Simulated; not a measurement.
Geometry relaxation, with input and output: SiH2OF (charge +1)

SiH2OF, charge +1, computed with HF/3-21G, UHF.

The geometry was optimised with HF/3-21G. Figures and captions count atoms from 1; the log counts them from 0 in places.

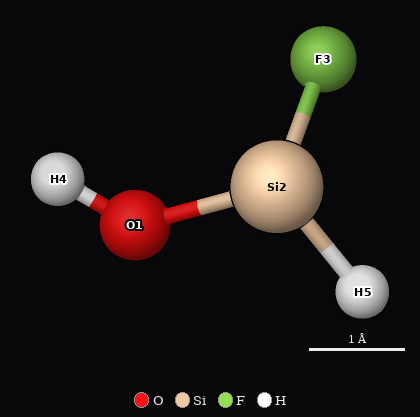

**Figure 1.** The input geometry (ball-and-stick view, seen at a tilt; atoms are numbered from 1 in the order of the input).

## The input
```yaml
crystal:
  periodic: [false, false, false]
  atoms:
    - {symbol: O, position_ang: [-0.651300, -0.847515, -0.259340]}
    - {symbol: Si, position_ang: [0.326133, 0.255211, 0.499006]}
    - {symbol: F, position_ang: [0.217944, 1.683471, -0.287055]}
    - {symbol: H, position_ang: [-1.603882, -0.838532, -0.366456]}
    - {symbol: H, position_ang: [1.711104, -0.252735, 0.413945]}
basis:
  gaussian: {orbitals: 3-21G.json}
total_charge: 1
magnetization: {spin_polarized: true}
hamiltonian: {xc: hf}
relax: {}
```

Hardware: 1 thread of Arm Neoverse V2, 112 GiB of memory available, shared host.

Run as:
```bash
dft run input.yaml --threads 1 --pin off --max-ram 3480MiB --events-out events.jsonl --progress --plain --runs-dir runs
```

## What the program printed
```
The last accepted step is kept in runs//last_step.txt (removed where the run ends without a failure and the disk answers)
Functional definition: HF
  name "HF"
  exchange = exact_x
  correlation = 0
387 factors; integrals over basis functions are off by at most 2.6e-4 eV
mean field evaluation 1: about -12554.8125 eV, gradient 4.6e1 eV
mean field evaluation 2: about -12554.8149 eV, gradient 4.6e1 eV
mean field evaluation 4: about -12561.9634 eV, gradient 2.0e0 eV
mean field evaluation 8: about -12562.0006 eV, gradient 2.1e-4 eV
mean field evaluation 16: about -12561.7222 eV, gradient 1.4e0 eV
mean field evaluation 32: about -12547.1250 eV, gradient 3.2e1 eV
mean field -12562.00032960 eV, -461.6449972832 hartree, gradient 2.9e-5 eV, S^2 0.000000; 0 other end points of the search recorded, 0 dependent functions left out
the calculation of the forces begins
reference -12562.00032960 eV, -461.6449972832 hartree; 16, 16 occupied and 19, 19 virtual orbitals, 387 factors
relax step   1: F+E_penalty+E_count = -12562.00032960 eV  Δ(F+E_penalty+E_count) = +0.000e0 eV  max|allowed force component| = 5.492e0 eV/Å  Δτ_max = 0.0000 Å  (80 SCF iters, accepted)
these checks for a lower state are left out or cut short: starts, cluster_reference, orbital_swaps, neighbouring_geometries, increment
387 factors; integrals over basis functions are off by at most 2.8e-4 eV
mean field -12562.88831861 eV, -461.6776302774 hartree, gradient 4.0e-5 eV, S^2 0.000000; 0 other end points of the search recorded, 0 dependent functions left out
the calculation of the forces begins
reference -12562.88831861 eV, -461.6776302774 hartree; 16, 16 occupied and 19, 19 virtual orbitals, 387 factors
relax step   2: F+E_penalty+E_count = -12562.88831861 eV  Δ(F+E_penalty+E_count) = -8.880e-1 eV  max|allowed force component| = 3.397e0 eV/Å  Δτ_max = 0.1985 Å  (30 SCF iters, accepted)
these checks for a lower state are left out or cut short: starts, cluster_reference, orbital_swaps, neighbouring_geometries, increment
387 factors; integrals over basis functions are off by at most 2.8e-4 eV
mean field evaluation 64: about -12563.0682 eV, gradient 3.8e-5 eV
mean field -12563.06824944 eV, -461.6842426135 hartree, gradient 3.8e-5 eV, S^2 0.000000; 0 other end points of the search recorded, 0 dependent functions left out
the calculation of the forces begins
reference -12563.06824944 eV, -461.6842426135 hartree; 16, 16 occupied and 19, 19 virtual orbitals, 387 factors
relax step   3: F+E_penalty+E_count = -12563.06824944 eV  Δ(F+E_penalty+E_count) = -1.799e-1 eV  max|allowed force component| = 6.376e0 eV/Å  Δτ_max = 0.2000 Å  (28 SCF iters, accepted)
these checks for a lower state are left out or cut short: starts, cluster_reference, orbital_swaps, neighbouring_geometries, increment
387 factors; integrals over basis functions are off by at most 2.7e-4 eV
mean field -12563.37089785 eV, -461.6953647374 hartree, gradient 3.8e-5 eV, S^2 0.000000; 0 other end points of the search recorded, 0 dependent functions left out
the calculation of the forces begins
reference -12563.37089785 eV, -461.6953647374 hartree; 16, 16 occupied and 19, 19 virtual orbitals, 387 factors
relax step   4: F+E_penalty+E_count = -12563.37089785 eV  Δ(F+E_penalty+E_count) = -3.026e-1 eV  max|allowed force component| = 1.210e0 eV/Å  Δτ_max = 0.0791 Å  (31 SCF iters, accepted)
these checks for a lower state are left out or cut short: starts, cluster_reference, orbital_swaps, neighbouring_geometries, increment
387 factors; integrals over basis functions are off by at most 2.8e-4 eV
mean field -12563.43790083 eV, -461.6978270514 hartree, gradient 3.5e-5 eV, S^2 0.000000; 0 other end points of the search recorded, 0 dependent functions left out
the calculation of the forces begins
reference -12563.43790083 eV, -461.6978270514 hartree; 16, 16 occupied and 19, 19 virtual orbitals, 387 factors
relax step   5: F+E_penalty+E_count = -12563.43790083 eV  Δ(F+E_penalty+E_count) = -6.700e-2 eV  max|allowed force component| = 2.341e-1 eV/Å  Δτ_max = 0.2000 Å  (29 SCF iters, accepted)
these checks for a lower state are left out or cut short: starts, cluster_reference, orbital_swaps, neighbouring_geometries, increment
387 factors; integrals over basis functions are off by at most 2.8e-4 eV
mean field -12563.44659101 eV, -461.6981464096 hartree, gradient 3.5e-5 eV, S^2 0.000000; 0 other end points of the search recorded, 0 dependent functions left out
the calculation of the forces begins
reference -12563.44659101 eV, -461.6981464096 hartree; 16, 16 occupied and 19, 19 virtual orbitals, 387 factors
relax step   6: F+E_penalty+E_count = -12563.44659101 eV  Δ(F+E_penalty+E_count) = -8.690e-3 eV  max|allowed force component| = 9.621e-2 eV/Å  Δτ_max = 0.0379 Å  (24 SCF iters, accepted)
these checks for a lower state are left out or cut short: starts, cluster_reference, orbital_swaps, neighbouring_geometries, increment
387 factors; integrals over basis functions are off by at most 2.8e-4 eV
mean field -12563.44689071 eV, -461.6981574233 hartree, gradient 3.6e-5 eV, S^2 0.000000; 0 other end points of the search recorded, 0 dependent functions left out
the calculation of the forces begins
reference -12563.44689071 eV, -461.6981574233 hartree; 16, 16 occupied and 19, 19 virtual orbitals, 387 factors
relax step   7: F+E_penalty+E_count = -12563.44689071 eV  Δ(F+E_penalty+E_count) = -2.997e-4 eV  max|allowed force component| = 3.334e-2 eV/Å  Δτ_max = 0.0054 Å  (25 SCF iters, accepted)
these checks for a lower state are left out or cut short: starts, cluster_reference, orbital_swaps, neighbouring_geometries, increment
387 factors; integrals over basis functions are off by at most 2.8e-4 eV
mean field -12563.44695069 eV, -461.6981596277 hartree, gradient 3.6e-5 eV, S^2 0.000000; 0 other end points of the search recorded, 0 dependent functions left out
the calculation of the forces begins
reference -12563.44695069 eV, -461.6981596277 hartree; 16, 16 occupied and 19, 19 virtual orbitals, 387 factors
relax step   8: F+E_penalty+E_count = -12563.44695069 eV  Δ(F+E_penalty+E_count) = -5.999e-5 eV  max|allowed force component| = 5.708e-3 eV/Å  Δτ_max = 0.0022 Å  (25 SCF iters, accepted)
387 factors; integrals over basis functions are off by at most 2.8e-4 eV
mean field evaluation 96: about -12561.3547 eV, gradient 2.8e1 eV
```

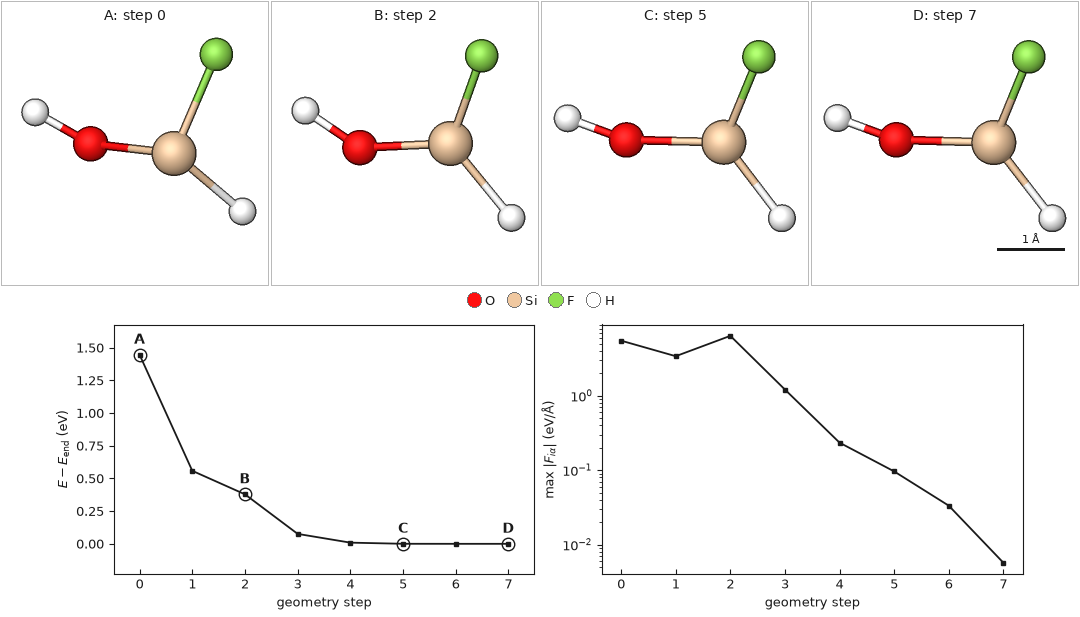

**Figure 2.** Frames of the relaxation (ball-and-stick view, seen at a tilt) above the curves, on which the letters mark them (the first geometry is step 0 here and step 1 in the log).

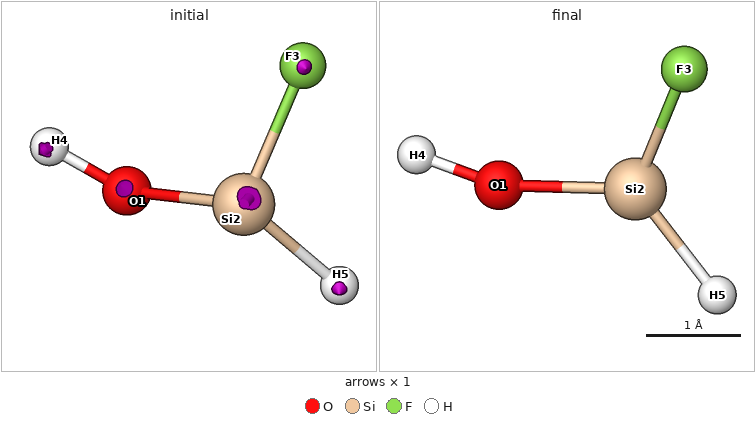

**Figure 3.** Before (left) and after (right) the relaxation, at one scale (ball-and-stick view, seen at a tilt). The pink arrows give the displacements, at true length. The energy falls by 1.447 eV in 7 geometry steps. Largest force component: 5.5 eV/Å at the start, 0.0057 eV/Å at the end. The atom that moves furthest after the best rigid fit is Si2 (0.41 Å). Largest moves by element: Si 0.41 Å, O 0.21 Å, H 0.18 Å, F 0.15 Å. Among the contacts that change: O1–Si2 1.657 → 1.556 Å, Si2–F3 1.634 → 1.581 Å, Si2–H5 1.478 → 1.440 Å. Among the angles that change: Si2–O1–H4 129.1° → 160.1°, O1–Si2–H5 107.3° → 123.4°, F3–Si2–H5 109.6° → 119.2°. (Atoms are counted from 1 in the order of the input.)

```
mean field -12563.44695069 eV, -461.6981596277 hartree, gradient 3.6e-5 eV, S^2 0.000000; 1 other end points of the search recorded, 0 dependent functions left out
the calculation of the forces begins
reference -12563.44695069 eV, -461.6981596277 hartree; 16, 16 occupied and 19, 19 virtual orbitals, 387 factors
Total energy: -12563.44695069 eV, -461.6981596277 hartree
Atom 0 at    -0.766503    -0.720943    -0.142785 Å, force     0.000297     0.000231     0.000101 eV/Å
Atom 1 at     0.448087     0.217944     0.110102 Å, force    -0.002269    -0.004082    -0.000019 eV/Å
Atom 2 at     0.240099     1.762074    -0.156346 Å, force    -0.001675     0.005708    -0.001314 eV/Å
Atom 3 at    -1.651918    -1.009248    -0.378933 Å, force     0.001005     0.000438     0.000188 eV/Å
Atom 4 at     1.730235    -0.249926     0.568062 Å, force     0.002642    -0.002295     0.001044 eV/Å
Dipole moment:     0.143785    -0.598323     0.122811 e Å
```

## Trajectory as extended XYZ (Å, eV, eV/Å), 8 frames, from step=1 to step=8
```
5
Properties=species:S:1:pos:R:3:forces:R:3 step=1 energy=-12562.00033
O    -0.6513   -0.8475   -0.2593    0.8485   1.7511   2.5766
Si    0.3261    0.2552    0.4990    0.5306  -0.5650  -5.4923
F     0.2179    1.6835   -0.2871   -0.3967  -1.0265   1.9635
H    -1.6039   -0.8385   -0.3665   -0.7325  -0.3763  -0.5236
H     1.7111   -0.2527    0.4139   -0.2500   0.2167   1.4758
5
Properties=species:S:1:pos:R:3:forces:R:3 step=2 energy=-12562.88832
O    -0.6944   -0.8675   -0.2366    1.2960   1.8326   1.7114
Si    0.4053    0.2193    0.3206   -0.6459  -0.2927  -3.3969
F     0.1573    1.7279   -0.2474    0.1689  -1.6273   1.3343
H    -1.6518   -0.8220   -0.3592   -0.2239  -0.2487  -0.2744
H     1.7837   -0.2577    0.5228   -0.5950   0.3362   0.6257
5
Properties=species:S:1:pos:R:3:forces:R:3 step=3 energy=-12563.06825
O    -0.6619   -0.8087   -0.1186   -6.3761  -3.3525  -1.4623
Si    0.4101    0.1853    0.1235    5.7561   3.3444   1.2129
F     0.1447    1.7052   -0.1793   -0.1420   0.4499  -0.0221
H    -1.6114   -0.8209   -0.3814    0.9039  -0.7147   0.2581
H     1.7184   -0.2609    0.5559   -0.1419   0.2727   0.0134
5
Properties=species:S:1:pos:R:3:forces:R:3 step=4 energy=-12563.37090
O    -0.6947   -0.8437   -0.1815   -1.2099   0.1813  -0.0978
Si    0.4578    0.1861    0.0817    0.7687   0.5510   0.3628
F     0.1521    1.7293   -0.1666    0.1014  -0.5125   0.0318
H    -1.6596   -0.8323   -0.3394    0.5329  -0.3751  -0.0724
H     1.7444   -0.2395    0.6060   -0.1931   0.1554  -0.2244
5
Properties=species:S:1:pos:R:3:forces:R:3 step=5 energy=-12563.43790
O    -0.7742   -0.6924   -0.1190   -0.0988  -0.2177  -0.0747
Si    0.4534    0.2258    0.1242   -0.2164  -0.1004  -0.1263
F     0.2276    1.7593   -0.1654    0.1299   0.2341   0.0341
H    -1.6327   -1.0222   -0.3961    0.0033   0.0375   0.0694
H     1.7259   -0.2706    0.5564    0.1819   0.0466   0.0975
5
Properties=species:S:1:pos:R:3:forces:R:3 step=6 energy=-12563.44659
O    -0.7652   -0.7218   -0.1413    0.0733   0.0519   0.0057
Si    0.4472    0.2211    0.1072    0.0053  -0.0566   0.0340
F     0.2411    1.7655   -0.1558   -0.0105   0.0176  -0.0132
H    -1.6482   -1.0109   -0.3778   -0.0962  -0.0305  -0.0244
H     1.7251   -0.2540    0.5677    0.0281   0.0176  -0.0021
5
Properties=species:S:1:pos:R:3:forces:R:3 step=7 energy=-12563.44689
O    -0.7660   -0.7206   -0.1433    0.0014   0.0074   0.0081
Si    0.4480    0.2189    0.1121   -0.0289   0.0114  -0.0333
F     0.2396    1.7632   -0.1574    0.0082  -0.0323   0.0138
H    -1.6515   -1.0099   -0.3788    0.0130   0.0067   0.0024
H     1.7300   -0.2517    0.5675    0.0064   0.0068   0.0091
5
Properties=species:S:1:pos:R:3:forces:R:3 step=8 energy=-12563.44695
O    -0.7665   -0.7209   -0.1428    0.0003   0.0002   0.0001
Si    0.4481    0.2179    0.1101   -0.0023  -0.0041   0.0000
F     0.2401    1.7621   -0.1563   -0.0017   0.0057  -0.0013
H    -1.6519   -1.0092   -0.3789    0.0010   0.0004   0.0002
H     1.7302   -0.2499    0.5681    0.0026  -0.0023   0.0010
```

## Key numbers

| quantity | value |
| --- | --- |
| outcome | converged |
| total energy | −461.698160 hartree |
| basis functions | 35 |
| largest force | 0.006 eV/Å |
| SCF solution under orbital rotations | stable |
| wall time | 4.2 s |
| peak memory | 0.1 GiB |
